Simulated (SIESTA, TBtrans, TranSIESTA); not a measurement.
# 1 layer of Al in Au(111), on the host's in-plane sites: electron transport, first of a series, part 3 of 3

How does the conductance change along a series of junctions, the first being 1 layer of Al in Au(111), on the host's in-plane sites? The current runs along the third cell vector; the first and last atoms are layers of the leads.

SIESTA 5.4.2, TranSIESTA 5.4.2 and TBtrans 5.4.2; PBE, numerical atomic orbitals (DZP), PseudoDojo norm-conserving files converted to PSML; Green functions with half-infinite leads (the session's first sound run).

So far, transmission at the Fermi level: step 4 (T(E) at 0 V, 15 atoms, case layers 1) 0.709; step 6 (2 layers of Al in Au(111), on the host's in-plane sites, case …) 0.705; step 8 (3 layers of Al in Au(111), on the host's in-plane sites, case …) 0.722.

### 9. Self-consistent junction, 0 V, 18 atoms, case layers 4

This step: PBE, numerical atomic orbitals (DZP), PseudoDojo norm-conserving files converted to PSML; open system by non-equilibrium Green functions (TranSIESTA 5.4.2).

System of this step: 4 layers of Al in Au(111), on the host's in-plane sites. The cell holds 18 atoms: 14 Au and 4 Al. Cell: a = 2.949 Å, b = 2.949 Å, c = 42.463 Å, α = 90.0°, β = 90.0°, γ = 60.0°. Regions: left electrode layer, 3 atoms (3 Au); scattering region, 12 atoms (8 Au and 4 Al); right electrode layer, 3 atoms (3 Au). The structure's axis is c.

Changed here: layers 4.

Input file DEV.fdf:

```
SystemLabel DEV
NumberOfAtoms 18
NumberOfSpecies 2
%block ChemicalSpeciesLabel
  1 79 Au
  2 13 Al
%endblock ChemicalSpeciesLabel
LatticeConstant 1.0 Ang
%block LatticeVectors
  2.948635 0.000000 0.000000
  1.474318 2.553593 0.000000
  0.000000 0.000000 42.463031
%endblock LatticeVectors
AtomicCoordinatesFormat Ang
%block AtomicCoordinatesAndAtomicSpecies
  0.000000 0.000000 1.203775 1
  1.474318 0.851198 3.611326 1
  2.948635 1.702395 6.018877 1
  0.000000 0.000000 8.426427 1
  1.474318 0.851198 10.833978 1
  2.948635 1.702395 13.241528 1
  0.000000 0.000000 15.539969 2
  1.474318 0.851198 17.729300 2
  2.948635 1.702395 19.918630 2
  0.000000 0.000000 22.107961 2
  1.474318 0.851198 24.406402 1
  2.948635 1.702395 26.813952 1
  0.000000 0.000000 29.221503 1
  1.474318 0.851198 31.629054 1
  2.948635 1.702395 34.036604 1
  0.000000 0.000000 36.444155 1
  1.474318 0.851198 38.851705 1
  2.948635 1.702395 41.259256 1
%endblock AtomicCoordinatesAndAtomicSpecies
XC.Functional GGA
XC.Authors PBE
PAO.BasisSize DZP
PAO.EnergyShift 0.01 Ry
PAO.SplitNorm 0.15
Mesh.Cutoff 300 Ry
ElectronicTemperature 300 K
Spin non-polarized
MaxSCFIterations 200
SCF.MustConverge true
SCF.DM.Tolerance 0.002
SCF.H.Tolerance 0.03 eV
TS.SCF.DM.Tolerance 0.0001
TS.SCF.H.Tolerance 2.205e-04 Ry
SCF.Mixer.Method Pulay
SCF.Mixer.Weight 0.05
SCF.Mixer.History 10
WriteMullikenPop 1
%block kgrid.MonkhorstPack
  10 0 0 0.0
  0 10 0 0.0
  0 0 2 0.0
%endblock kgrid.MonkhorstPack
%block TS.Elecs
  Left
  Right
%endblock TS.Elecs
%block TS.Elec.Left
  HS ELEC.TSHS
  DM-init bulk
  chemical-potential Left
  semi-inf-direction -A3
  electrode-position 1
  bulk true
  Eta 0.0001 eV
  Out-of-core true
  tbt.Out-of-core false
%endblock TS.Elec.Left
%block TS.Elec.Right
  HS ELEC.TSHS
  DM-init bulk
  chemical-potential Right
  semi-inf-direction +A3
  electrode-position end -1
  bulk true
  Eta 0.0001 eV
  Out-of-core true
  tbt.Out-of-core false
%endblock TS.Elec.Right
%block TS.ChemPots
  Left
  Right
%endblock TS.ChemPots
%block TS.ChemPot.Left
  mu V/2
  contour.eq
    begin
      C-Left
      T-Left
    end
%endblock TS.ChemPot.Left
%block TS.Contour.C-Left
  part circle
  from -130.0 eV + V/2 to -10 kT + V/2
  points 40
  method g-legendre
%endblock TS.Contour.C-Left
%block TS.Contour.T-Left
  part tail
  from prev to inf
  points 10
  method g-fermi
%endblock TS.Contour.T-Left
%block TS.ChemPot.Right
  mu -V/2
  contour.eq
    begin
      C-Right
      T-Right
    end
%endblock TS.ChemPot.Right
%block TS.Contour.C-Right
  part circle
  from -130.0 eV - V/2 to -10 kT - V/2
  points 40
  method g-legendre
%endblock TS.Contour.C-Right
%block TS.Contour.T-Right
  part tail
  from prev to inf
  points 10
  method g-fermi
%endblock TS.Contour.T-Right
TS.Elecs.Neglect.Principal true
TS.Contours.Eq.Pole 2.5 eV
%block TS.Contours.nEq
  neq
%endblock TS.Contours.nEq
%block TS.Contour.nEq.neq
  part line
  from -|V|/2 - 5 kT to |V|/2 + 5 kT
  delta 0.02 eV
  method mid-rule
%endblock TS.Contour.nEq.neq
Diag.ParallelOverK true
SaveElectrostaticPotential true
DM.UseSaveDM true
SolutionMethod transiesta
TS.Voltage 0 eV
TS.SCF.dQ.Converge false
TS.Contours.nEq.Eta 0.005 eV
```

Command:

```console
$ OMP_NUM_THREADS=1 mpirun -n 4 siesta DEV.fdf > s3.scf0.out
```

Output:

```text
[...]
initatomlists: Number of atoms, orbitals, and projectors:     18   318   422
siesta: k-grid: Number of k-points = 116
ts: Voltage                                         =    0.0000 Volts
Attempting to read DM, EDM from TSDE file... Failed...
Attempting to read DM from file... Failed...
InitMesh: MESH = 30 x 30 x 450 = 405000
[...]
iscf     Eharris(eV)        E_KS(eV)     FreeEng(eV)     dDmax    Ef(eV) dHmax(eV)
[...]
ts-scf:   11   -64022.891468   -64022.891233   -64022.891233  0.000096 -2.843869  0.072579
[...]
ts-scf:   13   -64022.897651   -64022.896245   -64022.896245  0.000061 -2.843869  0.003606
ts-q:   163.578    56.579     0.423    56.579     0.423  0.320E-02
ts-scf:   14   -64022.898132   -64022.897182   -64022.897182  0.000041 -2.843869  0.002080
[...]
SCF Convergence by DM+H criterion
max |DM_out - DM_in|         :     0.0000406121
max |H_out - H_in|      (eV) :     0.0020795368
     Q(TS) - Q(dev)          :     0.0032011391
SCF cycle converged after 14 iterations
Total charge                  [Q]  :    278.00320
Excess charge                [dQ]  :  3.20114E-03
siesta:         Total =  -56693.268414
siesta:         Fermi =      -2.843869
Job completed
```

Wall time 3.2 min (4 MPI ranks of Arm Neoverse V1, shared host); peak memory 1 GiB.

The open region is not held to a fixed charge; it ends 0.0032 electron over neutrality, which is small.

### 10. Transmission at zero bias, 18 atoms, case layers 4

This step: PBE, numerical atomic orbitals (DZP), PseudoDojo norm-conserving files converted to PSML; open system by non-equilibrium Green functions (TBtrans 5.4.2).

Input file TBT.fdf:

```
TS.Voltage 0 eV
%block TBT.k
  18 0 0 0.0
  0 18 0 0.0
  0 0 1 0.0
%endblock TBT.k
%block TBT.Contour.line
  from -1.02 eV to 1.02 eV
  delta 0.04 eV
  method mid-rule
%endblock TBT.Contour.line
TBT.T.Bulk true
TBT.DOS.Gf true
TBT.T.Eig 0
TBT.Elecs.Eta 0.0001 eV
%include DEV.fdf
```

Command:

```console
$ OMP_NUM_THREADS=1 mpirun -n 4 tbtrans TBT.fdf > s3.tbt0.out
```

Output:

```text
[set-up: chosen lines alone; mixer, timer, moment and ruler lines and repeats of a warning are left out throughout]
                           *  WELCOME TO TBtrans  *
reinit: Reading from file TBT.fdf
reinit: System Label: DEV
tbt: Number of transport k-points = 164
tbt: Electronic temperature (reference)             =  300.0000 K
tbt: No applied bias
tbt:           >> Electrodes <<
tbt: >> Left
tbt:   Chemical shift                               =    0.000000 eV
tbt:   Electronic temperature                       =  300.000000 K
[...]
tbt:   Electronic temperature                       =  300.000000 K
tbt:   Electrode self-energy imaginary Eta          =  0.1000E-03 eV
ts:              >> TBtrans contour <<
 Left principal cell is perfect!
 Right principal cell is perfect!
Region (12): [A]-device
  [ 4 -- 15 ]
  [ 1 -- 3 ]
  [ 4 -- 5 ]
  [ 16 -- 18 ]
  [ 14 -- 15 ]
Region (6): [TRI] device region
tbt: [memory] sum of electrode and sparse: 5.822 MB
tbt: Estimated file size of DEV.TBT.nc: 10.253 MB
[...]
Currents (ensure entire Fermi function window):
Left -> Right, V [V] / I [A]:  0.00000     V /  0.00000     A
Left -> Right, V [V] / P [W]:  0.00000     V /  0.00000     W
```

The job ended after 58 s (4 MPI ranks; peak memory 0.19 GiB).

One spin. The transmission by energy, zero at the Fermi level:

```csv
energy (eV),transmission
-1.000,0.563
-0.920,0.570
-0.800,0.587
-0.720,0.590
-0.600,0.599
-0.520,0.607
-0.400,0.631
-0.320,0.675
-0.240,0.713
-0.200,0.712
-0.120,0.699
0.000,0.687
0.120,0.673
0.200,0.661
0.320,0.661
0.400,0.667
0.480,0.661
0.600,0.678
0.640,0.699
0.720,0.660
0.800,0.689
0.880,0.715
1.000,0.721
```

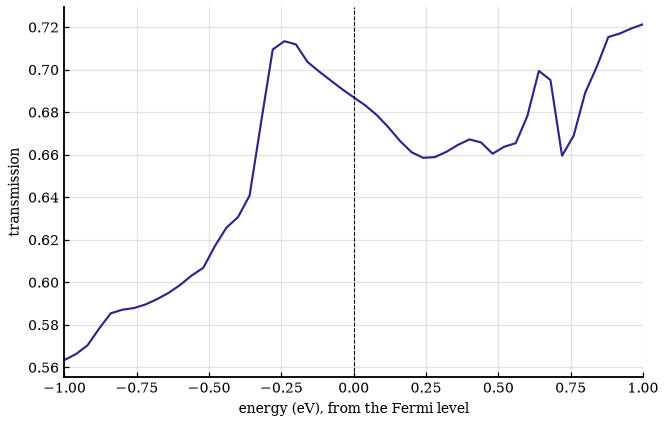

Transmission against energy.

The conductance is 0.687 G0, 3.1 % under that of the case layers 1. Per area that is a resistance of 0.00141 Ω µm², or 0.208 fΩ m² once the contact resistance of the lead's 0.8054 channels (thermal mean) is taken off.

### 11. Self-consistent junction, 0 V, 18 atoms, case layers 5

This step: PBE, numerical atomic orbitals (DZP), PseudoDojo norm-conserving files converted to PSML; open system by non-equilibrium Green functions (TranSIESTA 5.4.2).

System of this step: 5 layers of Al in Au(111), on the host's in-plane sites. The cell holds 18 atoms: 13 Au and 5 Al. Cell: a = 2.949 Å, b = 2.949 Å, c = 42.245 Å, α = 90.0°, β = 90.0°, γ = 60.0°. Regions: left electrode layer, 3 atoms (3 Au); scattering region, 12 atoms (7 Au and 5 Al); right electrode layer, 3 atoms (3 Au). The structure's axis is c.

Changed here: layers 5.

DEV.fdf: that of step 9 with these lines changed.

```diff
@@ -11,3 +11,3 @@
   1.474318 2.553593 0.000000
-  0.000000 0.000000 42.463031
+  0.000000 0.000000 42.244811
 %endblock LatticeVectors
@@ -25,10 +25,10 @@
   0.000000 0.000000 22.107961 2
-  1.474318 0.851198 24.406402 1
-  2.948635 1.702395 26.813952 1
-  0.000000 0.000000 29.221503 1
-  1.474318 0.851198 31.629054 1
-  2.948635 1.702395 34.036604 1
-  0.000000 0.000000 36.444155 1
-  1.474318 0.851198 38.851705 1
-  2.948635 1.702395 41.259256 1
+  1.474318 0.851198 24.297292 2
+  2.948635 1.702395 26.595732 1
+  0.000000 0.000000 29.003283 1
+  1.474318 0.851198 31.410834 1
+  2.948635 1.702395 33.818384 1
+  0.000000 0.000000 36.225935 1
+  1.474318 0.851198 38.633485 1
+  2.948635 1.702395 41.041036 1
 %endblock AtomicCoordinatesAndAtomicSpecies
```

Command:

```console
$ OMP_NUM_THREADS=1 mpirun -n 4 siesta DEV.fdf > s4.scf0.out
```

Output:

```text
[...]
initatomlists: Number of atoms, orbitals, and projectors:     18   312   415
siesta: k-grid: Number of k-points = 116
ts: Voltage                                         =    0.0000 Volts
Attempting to read DM, EDM from TSDE file... Failed...
Attempting to read DM from file... Failed...
InitMesh: MESH = 30 x 30 x 450 = 405000
[...]
iscf     Eharris(eV)        E_KS(eV)     FreeEng(eV)     dDmax    Ef(eV) dHmax(eV)
[...]
ts-scf:   10   -60054.366999   -60054.367618   -60054.367618  0.000100 -2.841056  0.012484
[...]
ts-scf:   12   -60054.375601   -60054.371722   -60054.371722  0.000110 -2.841056  0.005700
ts-q:   147.577    56.579     0.424    56.579     0.423  0.334E-02
ts-scf:   13   -60054.371014   -60054.371382   -60054.371382  0.000036 -2.841056  0.002829
[...]
SCF Convergence by DM+H criterion
max |DM_out - DM_in|         :     0.0000364792
max |H_out - H_in|      (eV) :     0.0028294055
     Q(TS) - Q(dev)          :     0.0033370817
SCF cycle converged after 13 iterations
Total charge                  [Q]  :    262.00334
Excess charge                [dQ]  :  3.33708E-03
siesta:         Total =  -52724.742614
siesta:         Fermi =      -2.841056
Job completed
```

Wall time 3.4 min (4 MPI ranks); peak memory 1.1 GiB.

The open region is not held to a fixed charge; it ends 0.0033 electron over neutrality, which is small.

### 12. Transmission at zero bias, 18 atoms, case layers 5

This step: PBE, numerical atomic orbitals (DZP), PseudoDojo norm-conserving files converted to PSML; open system by non-equilibrium Green functions (TBtrans 5.4.2).

TBT.fdf is that of step 10.

Command:

```console
$ OMP_NUM_THREADS=1 mpirun -n 4 tbtrans TBT.fdf > s4.tbt0.out
```

Output:

```text
[set-up: chosen lines alone; mixer, timer, moment and ruler lines and repeats of a warning are left out throughout]
                           *  WELCOME TO TBtrans  *
reinit: Reading from file TBT.fdf
reinit: System Label: DEV
tbt: Number of transport k-points = 164
tbt: Electronic temperature (reference)             =  300.0000 K
tbt: No applied bias
tbt:           >> Electrodes <<
tbt: >> Left
tbt:   Chemical shift                               =    0.000000 eV
tbt:   Electronic temperature                       =  300.000000 K
[...]
tbt:   Electronic temperature                       =  300.000000 K
tbt:   Electrode self-energy imaginary Eta          =  0.1000E-03 eV
ts:              >> TBtrans contour <<
 Left principal cell is perfect!
 Right principal cell is perfect!
Region (12): [A]-device
  [ 4 -- 15 ]
  [ 1 -- 3 ]
  [ 4 -- 5 ]
  [ 16 -- 18 ]
  [ 14 -- 15 ]
Region (5): [TRI] device region
tbt: [memory] sum of electrode and sparse: 6.234 MB
tbt: Estimated file size of DEV.TBT.nc: 10.061 MB
[...]
Currents (ensure entire Fermi function window):
Left -> Right, V [V] / I [A]:  0.00000     V /  0.00000     A
Left -> Right, V [V] / P [W]:  0.00000     V /  0.00000     W
```

Wall time 59 s (4 MPI ranks); peak memory 0.2 GiB.

One spin. Table of transmission by energy, zero at the Fermi level:

```csv
energy (eV),transmission
-1.000,0.563
-0.840,0.583
-0.680,0.599
-0.520,0.607
-0.400,0.618
-0.240,0.673
-0.160,0.679
-0.080,0.671
0.000,0.668
0.080,0.644
0.240,0.633
0.400,0.644
0.520,0.675
0.680,0.681
0.720,0.692
0.840,0.678
1.000,0.700
```

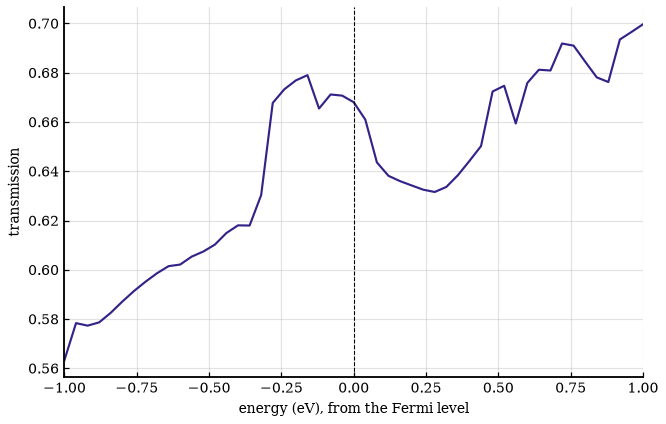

Transmission against energy.

The conductance is 0.665 G0, 6.2 % under that of the case layers 1. Per area that is a resistance of 0.00146 Ω µm², or 0.255 fΩ m² once the contact resistance of the lead's 0.8054 channels (thermal mean) is taken off.

### 13. The junction at zero bias, 18 atoms, case layers 6

This step: PBE, numerical atomic orbitals (DZP), PseudoDojo norm-conserving files converted to PSML; open system by non-equilibrium Green functions (TranSIESTA 5.4.2).

System of this step: 6 layers of Al in Au(111), on the host's in-plane sites. The cell holds 18 atoms: 12 Au and 6 Al. Its edges and angles: a = 2.949 Å, b = 2.949 Å, c = 42.027 Å, α = 90.0°, β = 90.0°, γ = 60.0°. Regions: left electrode layer, 3 atoms (3 Au); scattering region, 12 atoms (6 Au and 6 Al); right electrode layer, 3 atoms (3 Au). The structure's axis is c.

Changed here: layers 6.

DEV.fdf: that of step 11 with these lines changed.

```diff
@@ -11,3 +11,3 @@
   1.474318 2.553593 0.000000
-  0.000000 0.000000 42.244811
+  0.000000 0.000000 42.026591
 %endblock LatticeVectors
@@ -26,9 +26,9 @@
   1.474318 0.851198 24.297292 2
-  2.948635 1.702395 26.595732 1
-  0.000000 0.000000 29.003283 1
-  1.474318 0.851198 31.410834 1
-  2.948635 1.702395 33.818384 1
-  0.000000 0.000000 36.225935 1
-  1.474318 0.851198 38.633485 1
-  2.948635 1.702395 41.041036 1
+  2.948635 1.702395 26.486622 2
+  0.000000 0.000000 28.785063 1
+  1.474318 0.851198 31.192614 1
+  2.948635 1.702395 33.600164 1
+  0.000000 0.000000 36.007715 1
+  1.474318 0.851198 38.415265 1
+  2.948635 1.702395 40.822816 1
 %endblock AtomicCoordinatesAndAtomicSpecies
```

Command:

```console
$ OMP_NUM_THREADS=1 mpirun -n 4 siesta DEV.fdf > s5.scf0.out
```

Output:

```text
[...]
initatomlists: Number of atoms, orbitals, and projectors:     18   306   408
siesta: k-grid: Number of k-points = 116
ts: Voltage                                         =    0.0000 Volts
Attempting to read DM, EDM from TSDE file... Failed...
Attempting to read DM from file... Failed...
InitMesh: MESH = 30 x 30 x 450 = 405000
[...]
iscf     Eharris(eV)        E_KS(eV)     FreeEng(eV)     dDmax    Ef(eV) dHmax(eV)
[...]
ts-scf:    9   -56085.794931   -56085.797806   -56085.797806  0.000152 -2.862367  0.004050
[...]
ts-scf:   11   -56085.799007   -56085.798873   -56085.798873  0.000065 -2.862367  0.040540
ts-q:   131.576    56.579     0.423    56.579     0.423  0.180E-02
ts-scf:   12   -56085.801594   -56085.800162   -56085.800162  0.000082 -2.862367  0.000967
[...]
SCF Convergence by DM+H criterion
max |DM_out - DM_in|         :     0.0000819107
max |H_out - H_in|      (eV) :     0.0009673226
     Q(TS) - Q(dev)          :     0.0018005255
SCF cycle converged after 12 iterations
Total charge                  [Q]  :    246.00180
Excess charge                [dQ]  :  1.80053E-03
siesta:         Total =  -48756.171394
siesta:         Fermi =      -2.862367
Job completed
```

It took 3.4 min on 4 MPI ranks; peak memory 1.1 GiB.

The open region is not held to a fixed charge; it ends 0.0018 electron over neutrality, which is small.

### 14. Transmission at zero bias, 18 atoms, case layers 6

This step: PBE, numerical atomic orbitals (DZP), PseudoDojo norm-conserving files converted to PSML; open system by non-equilibrium Green functions (TBtrans 5.4.2).

TBT.fdf is that of step 12.

Command:

```console
$ OMP_NUM_THREADS=1 mpirun -n 4 tbtrans TBT.fdf > s5.tbt0.out
```

Output:

```text
[set-up: chosen lines alone; mixer, timer, moment and ruler lines and repeats of a warning are left out throughout]
                           *  WELCOME TO TBtrans  *
reinit: Reading from file TBT.fdf
reinit: System Label: DEV
tbt: Number of transport k-points = 164
tbt: Electronic temperature (reference)             =  300.0000 K
tbt: No applied bias
tbt:           >> Electrodes <<
tbt: >> Left
tbt:   Chemical shift                               =    0.000000 eV
tbt:   Electronic temperature                       =  300.000000 K
[...]
tbt:   Electronic temperature                       =  300.000000 K
tbt:   Electrode self-energy imaginary Eta          =  0.1000E-03 eV
ts:              >> TBtrans contour <<
 Left principal cell is perfect!
 Right principal cell is perfect!
Region (12): [A]-device
  [ 4 -- 15 ]
  [ 1 -- 3 ]
  [ 4 -- 5 ]
  [ 16 -- 18 ]
  [ 14 -- 15 ]
Region (5): [TRI] device region
tbt: [memory] sum of electrode and sparse: 6.646 MB
tbt: Estimated file size of DEV.TBT.nc: 9.870 MB
[...]
Currents (ensure entire Fermi function window):
Left -> Right, V [V] / I [A]:  0.00000     V /  0.00000     A
Left -> Right, V [V] / P [W]:  0.00000     V /  0.00000     W
```

The job ended after 59 s (4 MPI ranks; peak memory 0.21 GiB).

One spin. Transmission against energy, zero at the Fermi level:

```csv
energy (eV),transmission
-1.000,0.567
-0.880,0.578
-0.760,0.589
-0.640,0.596
-0.520,0.573
-0.400,0.558
-0.280,0.641
-0.160,0.645
-0.080,0.659
-0.040,0.656
0.000,0.652
0.040,0.647
0.160,0.641
0.280,0.600
0.400,0.612
0.520,0.618
0.640,0.656
0.760,0.674
0.880,0.729
1.000,0.691
```

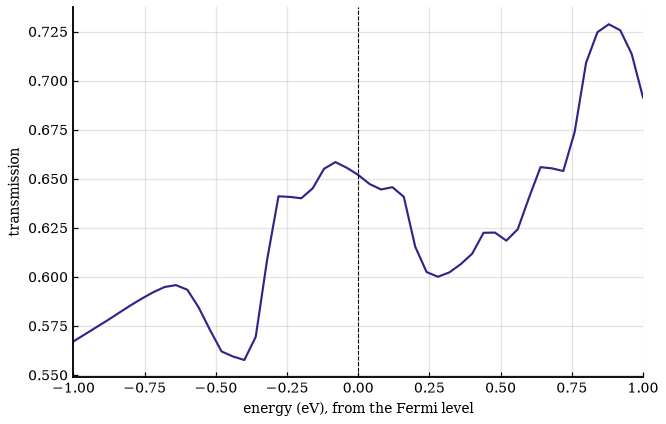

Transmission against energy.

The conductance is 0.651 G0, 8.1 % under that of the case layers 1. Per area that is a resistance of 0.00149 Ω µm², or 0.285 fΩ m² once the contact resistance of the lead's 0.8054 channels (thermal mean) is taken off.

### 15. The series together

The series side by side:

```csv
case,conductance (G₀)
layers 1,0.7086
layers 2,0.7046
layers 3,0.7217
layers 4,0.6869
layers 5,0.6648
layers 6,0.6515
```

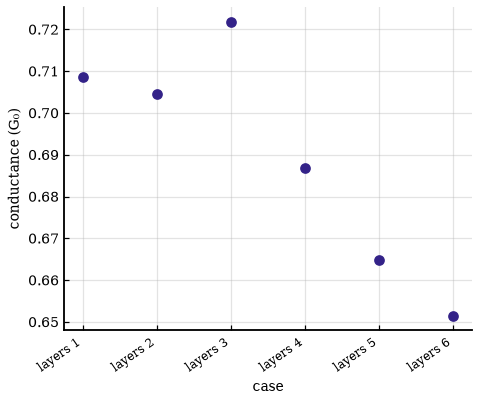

The series as plots.

The runs together. The transmission by energy, zero at the Fermi level:

```csv
energy (eV),layers 1,layers 2,layers 3,layers 4,layers 5,layers 6
-1.000,0.594,0.562,0.547,0.563,0.563,0.567
-0.800,0.594,0.569,0.566,0.587,0.587,0.585
-0.600,0.580,0.579,0.584,0.599,0.602,0.593
-0.400,0.592,0.601,0.601,0.631,0.618,0.558
-0.240,0.706,0.702,0.689,0.713,0.673,0.641
-0.200,0.708,0.705,0.698,0.712,0.677,0.640
-0.080,0.710,0.705,0.716,0.695,0.671,0.659
0.000,0.709,0.705,0.722,0.687,0.668,0.652
0.200,0.704,0.700,0.733,0.661,0.634,0.615
0.400,0.692,0.691,0.731,0.667,0.644,0.612
0.600,0.716,0.720,0.746,0.678,0.676,0.641
0.640,0.722,0.721,0.751,0.699,0.681,0.656
0.720,0.736,0.721,0.785,0.660,0.692,0.654
0.760,0.741,0.722,0.768,0.669,0.691,0.674
0.800,0.742,0.722,0.750,0.689,0.684,0.709
1.000,0.737,0.711,0.722,0.721,0.700,0.691
```

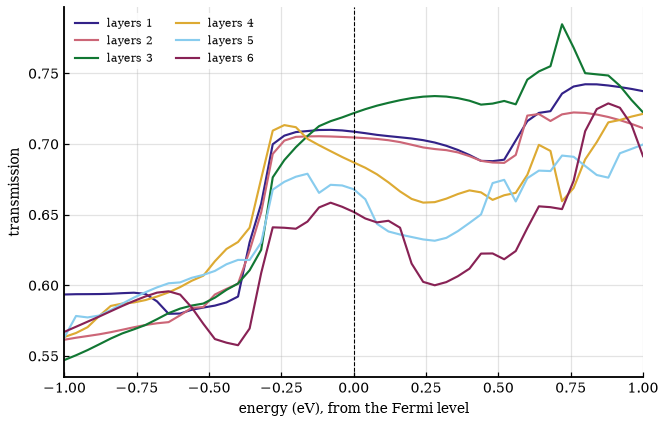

Transmission against energy.

### 16. Trend over the series

This step: conductance over a series of junctions (SIESTA post-processed).

The members are gathered to read the trend.

The conductance by layers:

```csv
layers,"conductance (G0 = 2e²/h, a cell)"
1.00,0.709
2.00,0.705
3.00,0.722
4.00,0.687
5.00,0.665
6.00,0.651
```

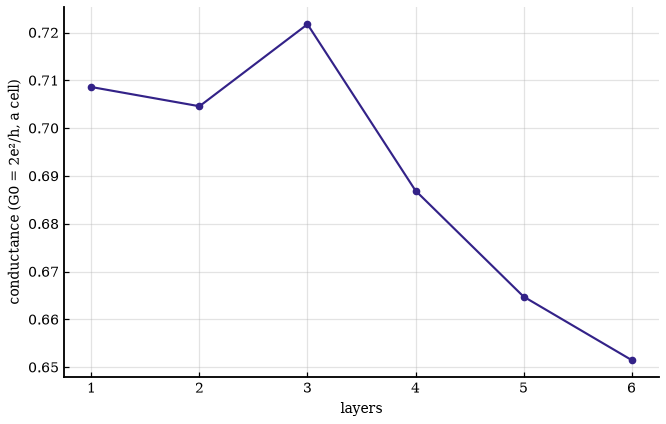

Conductance, plotted against layers.

### 17. What came out

| Item | Value |
| --- | --- |
| conductance, layers 1 | 0.709 G₀ |
| conductance, layers 6 | 0.651 G₀ |

**Reading.** The conductance goes from 0.709 to 0.651 G0 as the number of layers goes from 1 to 6; it stays within 3 % a step up to 3 and falls from there. In the case layers 1 the junction passes 88 % of what the lead's channels allow, close to ballistic. The geometry stands as built, unrelaxed; at zero bias the first case bears forces up to 0.64 eV/Å on atoms away from the electrode layers. The transverse mesh and the energy step were not refined, so the conductance is not shown to be converged. TranSIESTA warns that the electrodes have fewer than the 20 k-points along the current that it recommends. The film keeps the host's in-plane lattice and layer stacking, a strained phase that need not be stable. Spin-orbit coupling is left out. Of the session's 19 records, 5 are not shown: repeated electrode runs and relaxations, cycles of the same form as earlier ones, some side tests of settings, or summaries that rest on unsound runs.

[Logs are printed without paths, hosts, clocks, repeated set-up lines and the standing remarks that a program may print on its own settings, such as how far it seeks lower states.]

[Hosts, paths, dates, database ids (printed as entryN), source tags and the programs' standing remarks are cut or masked in the printed files.]

[The hand estimate by Mott's formula is printed only where it lies within 25 % of the full integral.]
